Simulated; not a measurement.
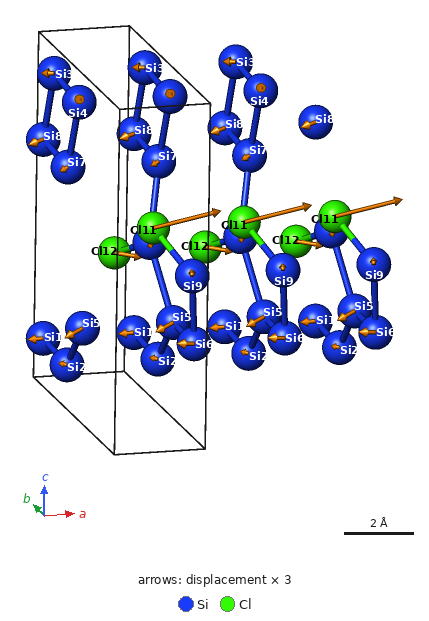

This is a relaxation of solid Si$_{5}$Cl (a generated structure, set up in P1) (coarse preliminary run). The starting structure is drawn; orange arrows show the displacements (the part carried along by the change of the cell is left out), 3 times their true length.

Style: ball-and-stick. Shown: the cell of the calculation, repeated 3 × 1 × 1 with one cell outlined, slightly off an axis.

Level of theory: DFT PBE, scalar-relativistic, plane waves, PAW.

Input
```yaml
crystal:
  lattice:
    - [2.739809795, 0.0, 0.0]
    - [-0.2290911524, 8.5786800121, 0.0]
    - [-0.0649926011, -0.5675164852, 10.6520963053]
  atoms:
    - { symbol: Si, position: [0.993311969, 0.8813848566, 0.1390387063] }
    - { symbol: Si, position: [0.0040406771, 0.5968242269, 0.1259576367] }
    - { symbol: Si, position: [0.0251414046, 0.8321731933, 0.9166748721] }
    - { symbol: Si, position: [0.0424280101, 0.5408192589, 0.8982260426] }
    - { symbol: Si, position: [0.9864240548, 0.3972292287, 0.277062516] }
    - { symbol: Si, position: [0.962192391, 0.1131772987, 0.2795530214] }
    - { symbol: Si, position: [0.0198545582, 0.6402725477, 0.6885388392] }
    - { symbol: Si, position: [0.9957195057, 0.9197217045, 0.7062306114] }
    - { symbol: Si, position: [0.8575221885, 0.0323419262, 0.4958791833] }
    - { symbol: Si, position: [0.8257334174, 0.5196889792, 0.4838512134] }
    - { symbol: Cl, position: [0.6360323376, 0.2700969975, 0.5851992674] }
    - { symbol: Cl, position: [0.6515994861, 0.7562697821, 0.4037880899] }
basis:
  ecutwfc: 420
kpoints:
  mp_grid: { grid: [6, 2, 2] }
hamiltonian:
  xc: pbe
scf:
  occupations: { method: gaussian, width: 0.1 }
  lower_state_search: "off"
output:
  forces: true
  stress: true
  eigenvalues: true
relax:
  adjacent_minimum: "off"
  f_tol: 0.04
  max_steps: 70
  cell: { stress_tol: 0.4 }
```

Launched with:
```bash
dft run input.yaml --threads 1 --pin off --max-ram 2048MiB --backend cpu --events-out ev --progress --plain --runs-dir out
```

**Describe the change and its energy.**

Over 8 accepted moves (10 points after the start) the energy falls by 16.1 meV per atom. Largest force component: 0.41 eV/Å at the start, 0.031 eV/Å at the end. Pressure: −0.01 GPa at the start and 0.04 GPa at the end. The line search rejected the trial step at point 3 of the run, counted from 0. The SCF was repeated once at an unchanged geometry on a basis and grid sized afresh for the cell, which shifted the energy by less than 0.05 meV per atom at most. The atom that moves furthest relative to the cell is Cl11 (0.69 Å roughly along +a). By element the largest moves are Cl 0.69 Å, Si 0.22 Å. The volume changes by +1.2 %, with a 2.740 → 2.744 Å (+0.2 %), b 8.582 → 8.683 Å (+1.2 %), c 10.667 → 10.675 Å (+0.1 %), α 93.0° → 93.8°, β 90.3° → 90.7°, γ 91.5° → 93.0°. Some distances before and after: Si9–Cl11 2.304 → 2.196 Å, Si10–Cl12 2.304 → 2.239 Å, Si10–Cl11 2.494 → 2.555 Å, Si2–Si5 2.413 → 2.454 Å. Bond angles that change, for instance: Cl11–Si10–Cl12 155.7° → 171.8°, Si5–Si10–Si7 156.9° → 163.9°, Si7–Si10–Cl11 89.0° → 82.3°. The space group stays P1 (No. 1).

Limits of the set-up: the k-point mesh may be coarse for a cell with partly filled bands.

Time and hardware: the PBE cell relaxation behind this (12 atoms in its input) took 2.5 min (wall time) on one thread of Arm Neoverse V1, with a peak memory of 0.44 GiB. The host was shared, and the program was a development build.
